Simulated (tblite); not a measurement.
# Run report: C₂H₈O₂SSi₂, geometry relaxation

The run: geometry relaxation of C₂H₈O₂SSi₂, SMILES CC(=O)[SiH2]O[SiH2]S. Method and program: GFN2-xTB geometry optimisation, gas phase (tblite 0.8.0).

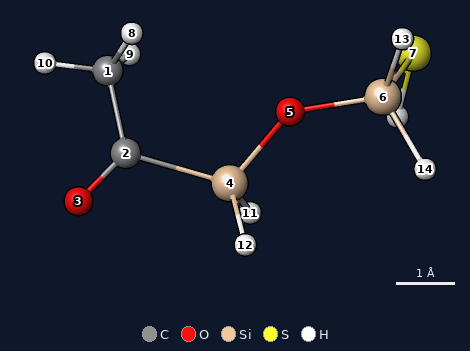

Fig. 1: The starting structure (ball-and-stick view, seen at a tilt; atoms are numbered from 1 in the order of the input).

The input:
```
{"job": {"xc": "GFN2-xTB", "basis": "xTB", "kind": "relax"}, "charge": 0, "multiplicity": 1}
C     -2.271300     0.420600     0.930700
C     -2.116500    -0.018800    -0.499900
O     -3.033500    -0.267200    -1.246300
Si    -0.354900    -0.230300    -1.162600
O      0.763400    -0.583600     0.030600
Si     2.396900    -0.730700     0.162100
S      3.189600     1.184200     0.699000
H     -1.877100    -0.328400     1.618200
H     -1.768900     1.376200     1.093100
H     -3.349000     0.557400     1.148300
H      0.094600     1.007100    -1.829700
H     -0.276900    -1.326800    -2.164500
H      2.716000    -1.706400     1.239600
H      2.995200    -1.150800    -1.130000
H      2.887900     1.805400    -0.446500
```

The first line tells a small driver script what to run in tblite; the rest is the geometry in Å.

Run as:
```bash
OMP_NUM_THREADS=1 python <driver script> task.json out
```

Output:
```
step      E/eV     max force
  0    -634.07974    1.502
  1    -634.14720    0.688
  2    -634.18156    0.644
  3    -634.19166    0.610
  4    -634.19981    0.225
  5    -634.20533    0.207
  6    -634.20932    0.189
  7    -634.21527    0.204
  8    -634.22032    0.184
  9    -634.22368    0.136
 10    -634.22578    0.121
 11    -634.22748    0.114
 12    -634.22893    0.100
 13    -634.23011    0.082
 14    -634.23107    0.092
 15    -634.23215    0.094
 16    -634.23379    0.139
 17    -634.23609    0.146
 18    -634.23864    0.136
 19    -634.24092    0.148
 20    -634.24300    0.164
 21    -634.24541    0.183
 22    -634.24883    0.211
 23    -634.25323    0.228
 24    -634.25762    0.179
 25    -634.26098    0.131
 26    -634.26326    0.110
 27    -634.26492    0.091
 28    -634.26645    0.107
 29    -634.26834    0.131
 30    -634.27090    0.151
 31    -634.27386    0.178
 32    -634.27616    0.150
 33    -634.27714    0.094
 34    -634.27812    0.069
 35    -634.27879    0.063
 36    -634.27977    0.065
 37    -634.28058    0.078
 38    -634.28139    0.082
 39    -634.28216    0.074
 40    -634.28320    0.081
 41    -634.28463    0.094
 42    -634.28628    0.099
 43    -634.28770    0.086
 44    -634.28859    0.099
 45    -634.28926    0.071
 46    -634.28982    0.058
 47    -634.29065    0.053
 48    -634.29112    0.059
 49    -634.29191    0.067
 50    -634.29248    0.050
 51    -634.29295    0.072
 52    -634.29323    0.049
 53    -634.29340    0.032
 54    -634.29340    0.032
 55    -634.29346    0.031
 56    -634.29365    0.035
 57    -634.29373    0.033
 58    -634.29386    0.040
 59    -634.29396    0.029
 60    -634.29404    0.025
 61    -634.29414    0.033
 62    -634.29425    0.036
 63    -634.29436    0.032
 64    -634.29449    0.034
 65    -634.29465    0.041
 66    -634.29484    0.052
 67    -634.29506    0.045
 68    -634.29525    0.035
 69    -634.29539    0.029
 70    -634.29551    0.026
 71    -634.29562    0.026
 72    -634.29573    0.035
 73    -634.29587    0.038
 74    -634.29605    0.040
 75    -634.29633    0.051
 76    -634.29668    0.051
 77    -634.29705    0.048
 78    -634.29739    0.060
 79    -634.29778    0.065
 80    -634.29830    0.063
 81    -634.29886    0.067
 82    -634.29933    0.050
 83    -634.29968    0.052
 84    -634.29998    0.048
 85    -634.30030    0.049
 86    -634.30050    0.095
 87    -634.30071    0.061
 88    -634.30089    0.032
 89    -634.30102    0.029
 90    -634.30116    0.024
 91    -634.30129    0.025
 92    -634.30139    0.025
 93    -634.30147    0.025
 94    -634.30153    0.021
 95    -634.30158    0.017
 96    -634.30164    0.020
 97    -634.30170    0.023
 98    -634.30181    0.028
 99    -634.30194    0.033
100    -634.30206    0.030
101    -634.30214    0.029
102    -634.30221    0.024
103    -634.30229    0.023
104    -634.30238    0.026
105    -634.30248    0.028
106    -634.30257    0.027
107    -634.30264    0.022
108    -634.30271    0.026
109    -634.30276    0.031
110    -634.30280    0.021
111    -634.30284    0.016
112    -634.30289    0.017
113    -634.30295    0.022
114    -634.30302    0.028
115    -634.30309    0.029
116    -634.30317    0.026
117    -634.30326    0.024
118    -634.30337    0.035
119    -634.30348    0.043
120    -634.30361    0.046
121    -634.30377    0.040
122    -634.30391    0.030
123    -634.30404    0.032
124    -634.30417    0.039
125    -634.30437    0.059
126    -634.30475    0.077
127    -634.30521    0.073
128    -634.30552    0.066
129    -634.30560    0.113
130    -634.30611    0.039
131    -634.30637    0.032
132    -634.30723    0.073
133    -634.30775    0.057
134    -634.30818    0.040
135    -634.30837    0.034
136    -634.30856    0.032
137    -634.30877    0.039
138    -634.30901    0.043
139    -634.30920    0.023
140    -634.30937    0.028
141    -634.30945    0.026
142    -634.30953    0.029
143    -634.30959    0.019
144    -634.30966    0.024
145    -634.30975    0.021
146    -634.30981    0.023
147    -634.30987    0.019
148    -634.30992    0.019
149    -634.30999    0.019
150    -634.31007    0.020
151    -634.31014    0.021
152    -634.31021    0.021
153    -634.31029    0.025
154    -634.31038    0.027
155    -634.31047    0.025
156    -634.31058    0.028
157    -634.31071    0.037
158    -634.31089    0.044
159    -634.31109    0.040
160    -634.31129    0.044
161    -634.31150    0.053
162    -634.31176    0.053
163    -634.31204    0.046
164    -634.31231    0.040
165    -634.31254    0.049
166    -634.31277    0.059
167    -634.31300    0.046
168    -634.31325    0.032
169    -634.31339    0.033
170    -634.31355    0.048
171    -634.31369    0.039
172    -634.31381    0.024
173    -634.31387    0.018
174    -634.31391    0.013
175    -634.31393    0.014
176    -634.31396    0.013
177    -634.31399    0.017
178    -634.31402    0.015
179    -634.31404    0.012
180    -634.31406    0.010
181    -634.31408    0.010
182    -634.31409    0.011
183    -634.31410    0.012
184    -634.31412    0.010
185    -634.31413    0.008
186    -634.31415    0.012
187    -634.31417    0.020
188    -634.31421    0.027
189    -634.31426    0.027
190    -634.31433    0.020
191    -634.31440    0.016
192    -634.31448    0.023
193    -634.31457    0.028
194    -634.31471    0.036
195    -634.31490    0.038
196    -634.31511    0.033
197    -634.31529    0.028
198    -634.31549    0.031
199    -634.31569    0.031
200    -634.31583    0.039
201    -634.31596    0.029
202    -634.31610    0.025
203    -634.31625    0.026
204    -634.31638    0.029
205    -634.31656    0.032
206    -634.31675    0.037
207    -634.31698    0.033
208    -634.31719    0.031
209    -634.31730    0.024
210    -634.31734    0.018
211    -634.31738    0.020
212    -634.31742    0.016
213    -634.31747    0.014
214    -634.31749    0.011
215    -634.31751    0.008
216    -634.31753    0.010
217    -634.31754    0.012
218    -634.31755    0.011
219    -634.31756    0.008
220    -634.31757    0.005
221    -634.31757    0.004
```

Trajectory as extended XYZ (Å, eV, eV/Å), 12 frames, from step=0 to step=221:
```
15
Properties=species:S:1:pos:R:3:forces:R:3 step=0 energy=-634.07974
C    -2.2713    0.4206    0.9307   -1.1570   0.2440   0.0360
C    -2.1165   -0.0188   -0.4999    0.2400  -0.2620   0.4500
O    -3.0335   -0.2672   -1.2463   -0.1150   0.1900   0.1760
Si   -0.3549   -0.2303   -1.1626    1.4010  -0.4780  -0.2550
O     0.7634   -0.5836    0.0306   -0.1000   0.1230  -0.7130
Si    2.3969   -0.7307    0.1621   -0.1860  -0.5810  -0.0360
S     3.1896    1.1842    0.6990   -0.0250   0.0400  -0.1680
H    -1.8771   -0.3284    1.6182    0.1470   0.1080  -0.2160
H    -1.7689    1.3762    1.0931    0.1100  -0.2350  -0.0420
H    -3.3490    0.5574    1.1483    0.4440  -0.0570   0.0040
H     0.0946    1.0071   -1.8297   -0.1140  -0.0620   0.1500
H    -0.2769   -1.3268   -2.1645   -0.0890   0.2870   0.4080
H     2.7160   -1.7064    1.2396   -0.3160   0.5800  -0.4090
H     2.9952   -1.1508   -1.1300   -0.2660   0.2200   0.4110
H     2.8879    1.8054   -0.4465    0.0300  -0.1180   0.2050
15
Properties=species:S:1:pos:R:3:forces:R:3 step=20 energy=-634.24300
C    -2.2487    0.4047    0.9529    0.0170  -0.0330  -0.0490
C    -2.0674   -0.0519   -0.4650    0.0080   0.0400  -0.0590
O    -3.0129   -0.2358   -1.1996    0.0170  -0.0280  -0.0060
Si   -0.3248   -0.2487   -1.2425   -0.0220   0.0230  -0.0210
O     0.7915   -0.5681   -0.1021   -0.0020  -0.0030  -0.0740
Si    2.3860   -0.7443    0.1500    0.0150   0.1210   0.0290
S     3.2316    1.1520    0.6948   -0.0280  -0.0400   0.0130
H    -1.8042   -0.3281    1.6238   -0.0290   0.0010   0.0070
H    -1.7162    1.3446    1.0958   -0.0540  -0.0260   0.0000
H    -3.3121    0.5241    1.1579    0.0890   0.0330   0.1340
H     0.0292    1.0247   -1.8705    0.0030   0.0400  -0.0320
H    -0.3302   -1.3453   -2.1988    0.0100  -0.0380  -0.0040
H     2.4754   -1.5900    1.3214    0.0300   0.0080  -0.0310
H     3.0335   -1.1561   -1.0886   -0.0410  -0.0580   0.0770
H     2.8648    1.8261   -0.3877   -0.0140  -0.0370   0.0160
15
Properties=species:S:1:pos:R:3:forces:R:3 step=40 energy=-634.28320
C    -2.0656    0.3400    0.9665   -0.0190   0.0160  -0.0070
C    -2.0485   -0.0395   -0.4886   -0.0180   0.0370   0.0500
O    -3.0697   -0.2357   -1.1089   -0.0150  -0.0030  -0.0460
Si   -0.3827   -0.1781   -1.4391   -0.0220  -0.0280   0.0130
O     0.8316   -0.3932   -0.3798   -0.0410  -0.0070   0.0000
Si    2.2991   -0.7132    0.2220   -0.0020   0.0300  -0.0120
S     3.2051    1.1499    0.7640    0.0090   0.0290  -0.0180
H    -1.5333   -0.4248    1.5312   -0.0050   0.0780   0.0010
H    -1.5450    1.2879    1.0956    0.0510  -0.0620   0.0100
H    -3.0893    0.4347    1.3277    0.0480  -0.0510   0.0150
H    -0.1375    1.0780   -2.1468    0.0310  -0.0060  -0.0050
H    -0.4364   -1.3477   -2.3039    0.0380  -0.0080  -0.0330
H     2.1105   -1.4196    1.4719   -0.0300  -0.0510   0.0220
H     3.0914   -1.3829   -0.7995   -0.0260   0.0310   0.0150
H     2.7658    1.8520   -0.2702   -0.0010  -0.0050  -0.0060
15
Properties=species:S:1:pos:R:3:forces:R:3 step=60 energy=-634.29404
C    -1.9521    0.3029    0.9642    0.0090  -0.0060  -0.0010
C    -2.0378   -0.0271   -0.5004    0.0000  -0.0120  -0.0160
O    -3.0970   -0.1881   -1.0644   -0.0050   0.0120  -0.0090
Si   -0.4065   -0.1689   -1.5130   -0.0070   0.0040   0.0070
O     0.8008   -0.3369   -0.4389    0.0030  -0.0150  -0.0110
Si    2.2100   -0.6872    0.2716   -0.0060   0.0050  -0.0090
S     3.1430    1.1699    0.7902   -0.0070  -0.0040   0.0040
H    -1.3650   -0.4631    1.4664    0.0100  -0.0120  -0.0030
H    -1.4245    1.2473    1.0821    0.0000   0.0120   0.0080
H    -2.9423    0.3671    1.4100    0.0000   0.0070   0.0050
H    -0.1642    1.0741   -2.2456    0.0070  -0.0180   0.0080
H    -0.4227   -1.3536   -2.3614   -0.0050   0.0100   0.0030
H     1.9036   -1.3639    1.5168    0.0040  -0.0090   0.0230
H     3.0402   -1.4151   -0.6754   -0.0030   0.0110   0.0000
H     2.7102    1.8505   -0.2601    0.0020   0.0130  -0.0080
15
Properties=species:S:1:pos:R:3:forces:R:3 step=80 energy=-634.29830
C    -1.9313    0.2863    0.9628   -0.0010   0.0280   0.0280
C    -2.0420    0.0138   -0.5105   -0.0420  -0.0260  -0.0210
O    -3.1079   -0.0501   -1.0817    0.0220   0.0090   0.0110
Si   -0.4164   -0.2064   -1.5130    0.0360   0.0080  -0.0510
O     0.7650   -0.4634   -0.4267   -0.0090  -0.0010  -0.0200
Si    2.1983   -0.6781    0.2880   -0.0110  -0.0460   0.0200
S     3.0122    1.2309    0.8170   -0.0250   0.0120  -0.0100
H    -1.3296   -0.4897    1.4293    0.0010  -0.0270   0.0040
H    -1.4067    1.2295    1.0984    0.0370   0.0400   0.0090
H    -2.9097    0.3433    1.4326   -0.0410  -0.0210   0.0030
H    -0.0931    1.0318   -2.2223   -0.0110  -0.0050  -0.0060
H    -0.4892   -1.3683   -2.3921    0.0140   0.0250   0.0440
H     1.9471   -1.3705    1.5363   -0.0080   0.0100   0.0260
H     3.0768   -1.3466   -0.6550    0.0380  -0.0020  -0.0380
H     2.7222    1.8455   -0.3210    0.0000  -0.0030   0.0000
15
Properties=species:S:1:pos:R:3:forces:R:3 step=100 energy=-634.30206
C    -1.9156    0.2817    0.9735    0.0050  -0.0040   0.0190
C    -2.0248    0.0561   -0.5094   -0.0090   0.0120   0.0090
O    -3.0886    0.0629   -1.0875    0.0000  -0.0010  -0.0030
Si   -0.4119   -0.2252   -1.5202    0.0080  -0.0010  -0.0020
O     0.7658   -0.5713   -0.4542    0.0000  -0.0020  -0.0050
Si    2.1930   -0.6867    0.2948   -0.0130  -0.0110   0.0030
S     2.8529    1.2816    0.8249    0.0080   0.0080  -0.0080
H    -1.3278   -0.5186    1.4164    0.0000  -0.0270   0.0080
H    -1.3790    1.2127    1.1502    0.0060   0.0090  -0.0280
H    -2.8985    0.3326    1.4367   -0.0040   0.0040  -0.0010
H    -0.0507    1.0063   -2.2222    0.0000  -0.0060  -0.0040
H    -0.5289   -1.3826   -2.3972   -0.0050   0.0090   0.0010
H     1.9600   -1.3719    1.5511   -0.0010   0.0040  -0.0110
H     3.1353   -1.2872   -0.6354    0.0090   0.0040   0.0120
H     2.7144    1.8177   -0.3797   -0.0030   0.0020   0.0080
15
Properties=species:S:1:pos:R:3:forces:R:3 step=120 energy=-634.30361
C    -1.8983    0.2751    0.9811    0.0050  -0.0050  -0.0040
C    -2.0138    0.0640   -0.5036   -0.0050   0.0020  -0.0020
O    -3.0790    0.0915   -1.0790    0.0050   0.0000  -0.0010
Si   -0.4138   -0.2330   -1.5340   -0.0170   0.0050   0.0070
O     0.7934   -0.6048   -0.5107    0.0010   0.0050   0.0120
Si    2.1907   -0.6845    0.2965    0.0100   0.0250   0.0000
S     2.8101    1.2993    0.8284   -0.0220   0.0010  -0.0400
H    -1.3641   -0.5649    1.4199    0.0130   0.0020   0.0060
H    -1.3086    1.1726    1.1613    0.0170  -0.0090   0.0030
H    -2.8784    0.3799    1.4416    0.0020   0.0020  -0.0080
H    -0.0527    0.9988   -2.2340    0.0000   0.0040  -0.0110
H    -0.5715   -1.3854   -2.4096    0.0050  -0.0050  -0.0100
H     1.9216   -1.3548    1.5524    0.0000  -0.0130   0.0120
H     3.1836   -1.2746   -0.5871   -0.0180  -0.0040   0.0040
H     2.6764    1.8286   -0.3810    0.0030  -0.0100   0.0330
15
Properties=species:S:1:pos:R:3:forces:R:3 step=140 energy=-634.30937
C    -1.7594    0.2352    0.9867    0.0070   0.0070  -0.0020
C    -1.9565    0.1066   -0.4996   -0.0020  -0.0050   0.0020
O    -3.0422    0.2345   -1.0204    0.0040   0.0050  -0.0070
Si   -0.4202   -0.2622   -1.6020   -0.0280   0.0020  -0.0030
O     0.8162   -0.6882   -0.6334   -0.0020   0.0050  -0.0180
Si    2.1108   -0.6524    0.3317    0.0040   0.0030   0.0200
S     2.5306    1.3871    0.8512    0.0010  -0.0240  -0.0050
H    -1.4493   -0.7325    1.3778    0.0160   0.0020  -0.0010
H    -0.9580    0.9443    1.1863   -0.0080  -0.0030   0.0120
H    -2.6767    0.5520    1.4787    0.0070  -0.0020  -0.0040
H    -0.0487    0.9568   -2.3206    0.0090  -0.0160   0.0040
H    -0.6445   -1.4157   -2.4612    0.0040  -0.0010   0.0020
H     1.7676   -1.3021    1.5813   -0.0130   0.0000   0.0070
H     3.2163   -1.2121   -0.4269    0.0040   0.0110  -0.0080
H     2.5095    1.8569   -0.3876   -0.0010   0.0150   0.0010
15
Properties=species:S:1:pos:R:3:forces:R:3 step=160 energy=-634.31129
C    -1.7048    0.2227    0.9893    0.0020   0.0020   0.0060
C    -1.9228    0.1396   -0.4974   -0.0220  -0.0040   0.0030
O    -3.0050    0.3351   -1.0053   -0.0030   0.0090   0.0240
Si   -0.4255   -0.2902   -1.6269    0.0130   0.0000  -0.0190
O     0.8273   -0.7345   -0.6874    0.0060   0.0220  -0.0140
Si    2.0735   -0.6424    0.3360   -0.0120  -0.0420   0.0040
S     2.4186    1.4041    0.8722   -0.0010   0.0330   0.0010
H    -1.3975   -0.7579    1.3510   -0.0120   0.0130  -0.0090
H    -0.8934    0.9171    1.2011   -0.0050   0.0070  -0.0140
H    -2.6114    0.5398    1.5008    0.0090  -0.0140   0.0010
H    -0.0311    0.9064   -2.3693   -0.0060  -0.0140  -0.0130
H    -0.7003   -1.4570   -2.4531    0.0070   0.0100   0.0020
H     1.6875   -1.2914    1.5731    0.0110  -0.0110   0.0210
H     3.2232   -1.1671   -0.3790    0.0180  -0.0040  -0.0020
H     2.4573    1.8837   -0.3630   -0.0040  -0.0060   0.0080
15
Properties=species:S:1:pos:R:3:forces:R:3 step=180 energy=-634.31406
C    -1.6508    0.2223    0.9849   -0.0040   0.0010  -0.0050
C    -1.9012    0.1655   -0.4982    0.0010   0.0000  -0.0010
O    -2.9870    0.4032   -0.9793    0.0060  -0.0020   0.0030
Si   -0.4367   -0.3033   -1.6598   -0.0070   0.0020   0.0050
O     0.8572   -0.6876   -0.7491    0.0000  -0.0050   0.0000
Si    2.0461   -0.6426    0.3433    0.0010   0.0060  -0.0080
S     2.3692    1.3963    0.9302   -0.0010  -0.0010   0.0020
H    -1.2895   -0.7485    1.3196    0.0010   0.0020  -0.0010
H    -0.8691    0.9525    1.1893    0.0000  -0.0020  -0.0060
H    -2.5569    0.4885    1.5246   -0.0010   0.0060   0.0030
H    -0.0741    0.8509   -2.4785    0.0010   0.0020  -0.0020
H    -0.7331   -1.5119   -2.4158    0.0020  -0.0050   0.0010
H     1.6099   -1.3147    1.5525    0.0020  -0.0060   0.0030
H     3.2238   -1.1655   -0.3274    0.0010   0.0040  -0.0010
H     2.3877    1.9030   -0.2943    0.0000  -0.0010   0.0050
15
Properties=species:S:1:pos:R:3:forces:R:3 step=200 energy=-634.31583
C    -1.6245    0.2768    0.9695    0.0000   0.0110  -0.0040
C    -1.8994    0.1651   -0.5051    0.0390   0.0000   0.0040
O    -2.9841    0.4129   -0.9828   -0.0300  -0.0130  -0.0010
Si   -0.4557   -0.3585   -1.6694   -0.0040   0.0170  -0.0060
O     0.8674   -0.6852   -0.7780   -0.0170  -0.0110  -0.0020
Si    2.0547   -0.6581    0.3156   -0.0180  -0.0150  -0.0060
S     2.2655    1.3427    1.0597    0.0090   0.0070   0.0370
H    -1.2534   -0.6770    1.3383   -0.0030  -0.0170   0.0040
H    -0.8402    1.0152    1.1269    0.0210   0.0130   0.0050
H    -2.5174    0.5691    1.5164   -0.0270  -0.0040   0.0080
H    -0.1276    0.7727   -2.5330    0.0200  -0.0070  -0.0210
H    -0.7519   -1.5997   -2.3715   -0.0070   0.0050   0.0080
H     1.6627   -1.4426    1.4708    0.0010  -0.0040   0.0000
H     3.2566   -1.0594   -0.3930    0.0170   0.0020  -0.0030
H     2.3431    1.9339   -0.1224   -0.0010   0.0160  -0.0250
15
Properties=species:S:1:pos:R:3:forces:R:3 step=221 energy=-634.31757
C    -1.6163    0.3297    0.9582    0.0000  -0.0020  -0.0010
C    -1.9016    0.1646   -0.5095    0.0020  -0.0010   0.0000
O    -2.9993    0.3657   -0.9808    0.0000   0.0010  -0.0020
Si   -0.4667   -0.3821   -1.6746    0.0020  -0.0030   0.0020
O     0.8645   -0.6788   -0.7848   -0.0010   0.0010   0.0010
Si    2.0695   -0.6708    0.2888   -0.0020   0.0020  -0.0010
S     2.2249    1.2868    1.1574    0.0000  -0.0010   0.0020
H    -1.2453   -0.6136    1.3554   -0.0010  -0.0010   0.0010
H    -0.8294    1.0708    1.0905   -0.0030   0.0000   0.0010
H    -2.5090    0.6361    1.4991    0.0030   0.0010   0.0000
H    -0.1345    0.7082   -2.5874    0.0010   0.0020  -0.0030
H    -0.7790   -1.6472   -2.3262   -0.0020   0.0010   0.0010
H     1.7243   -1.5418    1.3957    0.0020   0.0010   0.0020
H     3.2800   -0.9730   -0.4550    0.0010  -0.0010  -0.0030
H     2.3134    1.9534    0.0152   -0.0030  -0.0010  -0.0010
```

Results in brief:

```tsv
quantity	value
outcome	converged
total energy	−634.3176 eV
hardware	1 CPU thread, shared host
wall time	1.7 s
peak memory	0.19 GiB
```

Hardware used: one thread of Intel Xeon Platinum 8581C. The machine was shared with other jobs.
